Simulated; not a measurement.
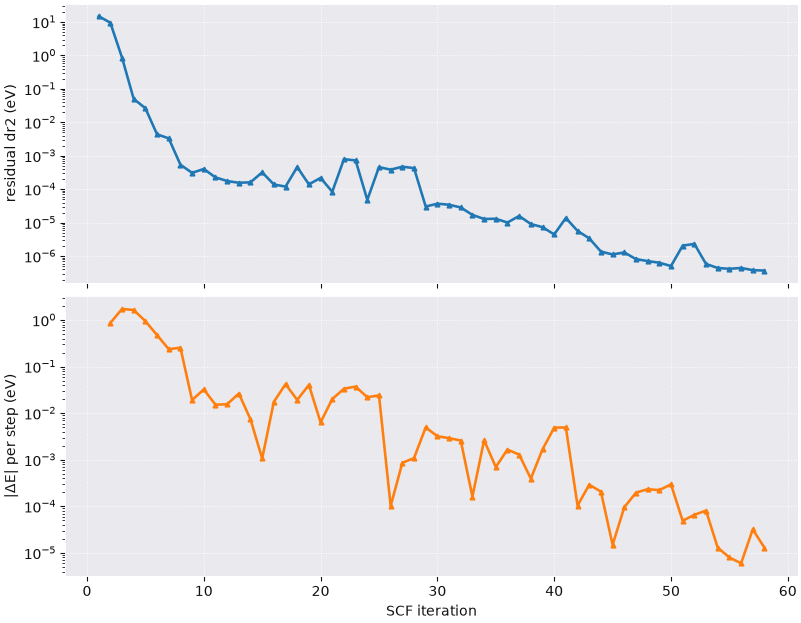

The plot shows the SCF iterations of a calculation: density residual dr2, step-to-step change of the Harris–Foulkes energy. The run starts from the density of an earlier run.

NdPd3 (Pm-3m, 4 atoms in the cell); DFT PBE+U, spin-orbit coupling, plane waves, PAW; cutoff 420 eV, 8×8×8 k-mesh, Gaussian smearing of 0.05 eV, U = 7 eV on Nd f.

Q: How did this run end?

A: It did not finish: the time limit cut it off after 58 iterations. The residual comes down slowly and unevenly, and has reached only 4 × 10⁻⁷ when the run stops. The program keeps the magnetisation out of the quasi-Newton mixer until iteration 6 and then restarts the mixer with it.

Q: What is the residual at the start and at the end?

A: It starts near 10 and ends near 4 × 10⁻⁷ eV.

Run time: the PBE+U single point with spin-orbit coupling behind this was stopped at its time limit after 6.5 min of wall time on 4 threads of Arm Neoverse V1. Shared host; development build.
